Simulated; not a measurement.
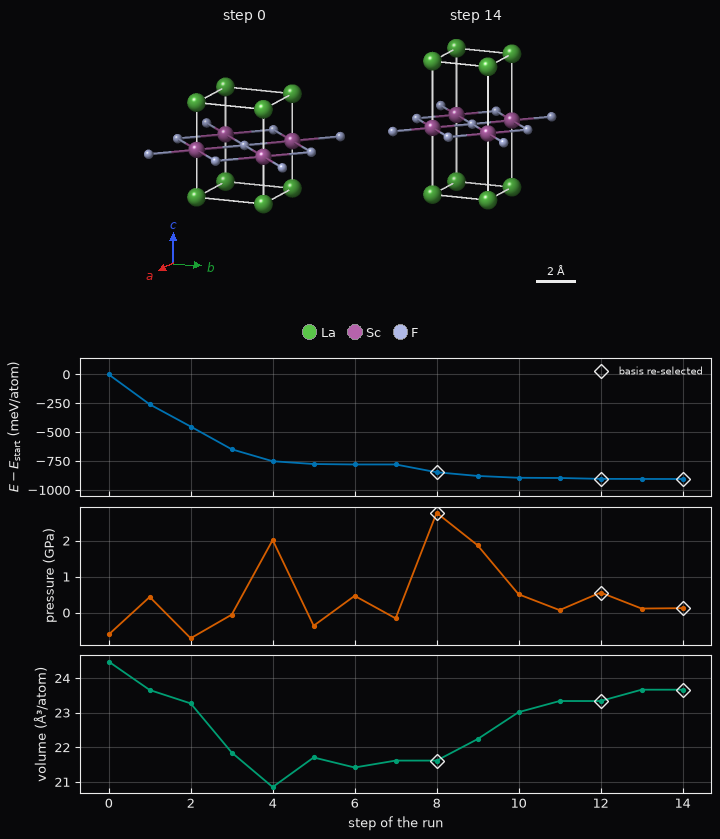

First and last geometry of a relaxation of a crystal of LaScF (a generated structure, set up in P4/mmm) (coarse preliminary run), with the history of the run. A ball-and-stick model of the cell of the calculation, seen slightly off an axis.

Theory: DFT PBE, scalar-relativistic, plane waves, PAW.

Input file:
```yaml
crystal:
  lattice:
    - [3.80192072, 0.0, 0.0]
    - [0.0, 3.80192072, 0.0]
    - [0.0, 0.0, 5.08007958]
  atoms:
    - { symbol: La, position: [0.0, 0.0, 0.0] }
    - { symbol: Sc, position: [0.0, 0.0, 0.5] }
    - { symbol: F, position: [0.5, 0.5, 0.5] }
basis:
  ecutwfc: 420
kpoints:
  mp_grid: { grid: [4, 4, 4] }
hamiltonian:
  xc: pbe
scf:
  occupations: { method: gaussian, width: 0.1 }
  lower_state_search: "off"
output:
  forces: true
  stress: true
  eigenvalues: true
relax:
  adjacent_minimum: "off"
  f_tol: 0.04
  max_steps: 70
  cell: { stress_tol: 0.4 }
```

Run as
```bash
dft run input.yaml --threads 1 --pin off --max-ram 2560MiB --backend cpu --events-out ev --progress --plain --runs-dir out
```

Q: What do the curves and the structures tell?

A: It converged. After 11 accepted moves (14 points after the start) the energy has fallen by 904 meV per atom. All forces vanish by symmetry, so only the cell relaxes. The pressure goes from −0.61 to 0.13 GPa. The SCF was repeated 3 times at an unchanged geometry on a basis and grid sized afresh for the cell, which shifted the energy by 67.4 meV per atom at most. No atom moves by more than 0.005 Å relative to the cell. Cell: a = b 3.802 → 3.150 Å (−17.2 %), c 5.080 → 7.157 Å (+40.9 %). Volume −3.3 %. Among the contacts that change: La1–Sc2 2.540 → 3.578 Å, La1–La1 3.802 → 3.150 Å, Sc2–Sc2 3.802 → 3.150 Å, Sc2–F3 2.688 → 2.227 Å. The space group stays P4/mmm (No. 123).

Limits of the set-up: the k-point mesh may be coarse for a cell with partly filled bands; without a dispersion correction the spacing of layers or molecules that only dispersion holds together is unreliable.

Cost: the PBE cell relaxation behind this (3 atoms in its input) took 81 s of wall time on one thread of Intel Xeon at 2.5 GHz (Skylake/Cascade Lake), with a peak memory of 0.39 GiB. The host was shared, and the program was a development build.
